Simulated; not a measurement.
# Which axis? Three views of KMgCO₃F

KMgCO₃F in the hexagonal space group P6̄m2; a = 4.985 Å and c = 4.026 Å. The picture shows the structure after relaxing cell and atoms with PBEsol.

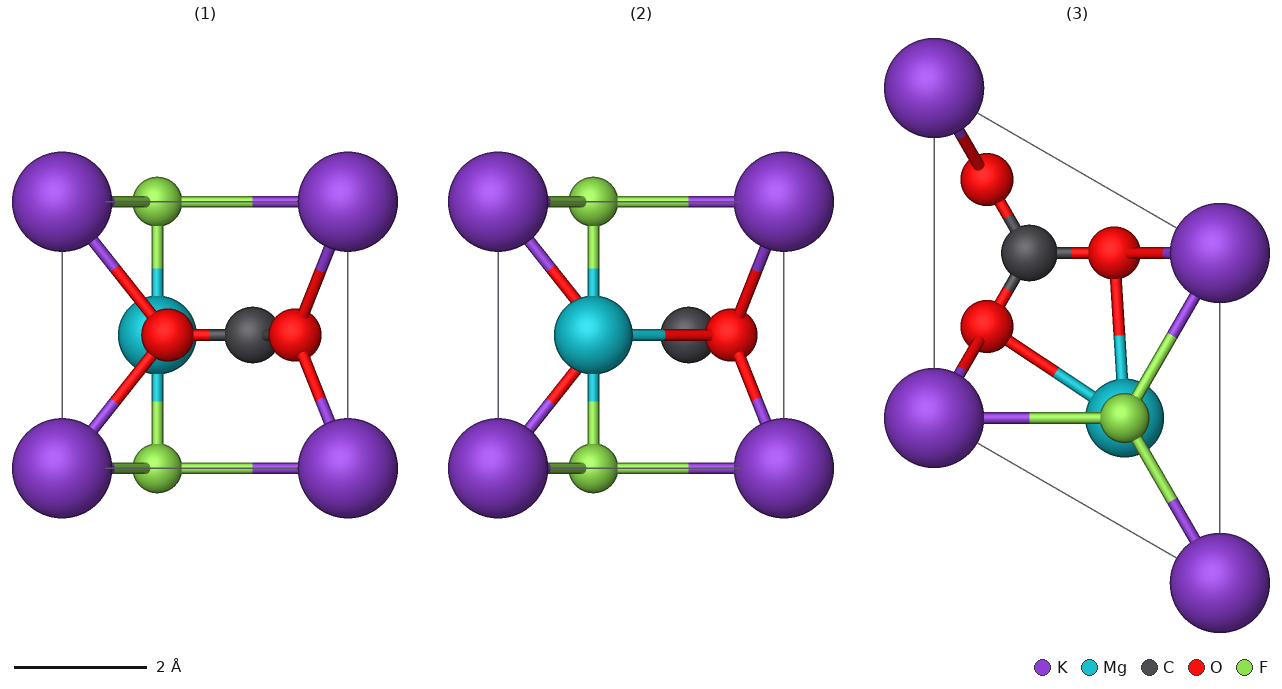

## Questions

1. Which panel looks down c?

## Answers

1. Panel (3). Down c the outline of a hexagonal cell is a rhombus with angles of 60° and 120°, 4.98 Å on a side. The other two show rectangles of 4.32 by 4.03 Å, since a and b make an angle of 120° and so one of them is seen foreshortened.

Atoms that lie behind one another merge in such a view: the 15 balls drawn show at 10 places down a, 10 places down b and 9 places down c.

This arrangement was built for the calculation; it isn't taken from a measured crystal.

Cost of the run (cell relaxation, PBEsol, KMgCO3F, 7 atoms, k-mesh 6×6×8, cutoff 1142.9 eV): 18 s of wall time on 8 threads of Arm Neoverse V2, shared host.
